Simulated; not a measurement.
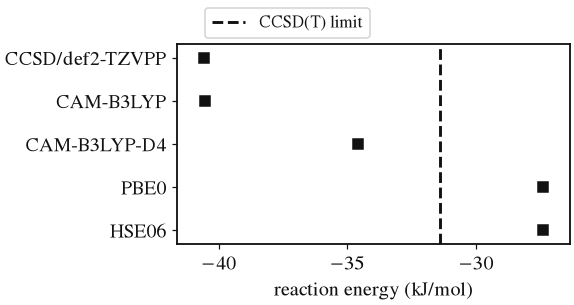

Electronic reaction energy of Si₂H₄OF₂ (O[Si](F)(F)[SiH3]) + H₂ ([H][H]) → SiH₂OF₂ (O[SiH](F)F) + SiH₄ ([SiH4]) (SMILES in brackets) at several levels (functionals in def2-TZVPP unless a basis is named), isolated molecules at PBE0-D4 triple-zeta geometries, minima by their frequencies, no zero-point or thermal terms. The line is frozen-core CCSD(T) at the basis limit (MP2 extrapolated from triple and quadruple zeta, plus CCSD(T) less MP2 in a smaller set). No dispersion term is added to CAM-B3LYP, PBE0 and HSE06. The distance of CCSD/def2-TZVPP to the limit includes basis error. The limit lies 4.3 kJ/mol from CCSD(T)/def2-TZVPP, so the line itself is uncertain by a part of that.

What range do the values span, the line included?

From −40.6 kJ/mol (CCSD/def2-TZVPP) to −27.4 kJ/mol (HSE06).

Which level comes closest to the line (CCSD(T) limit), and which misses most?

Closest CAM-B3LYP-D4 (−34.6 kJ/mol), against −31.4 kJ/mol; farthest CCSD/def2-TZVPP (−40.6 kJ/mol).
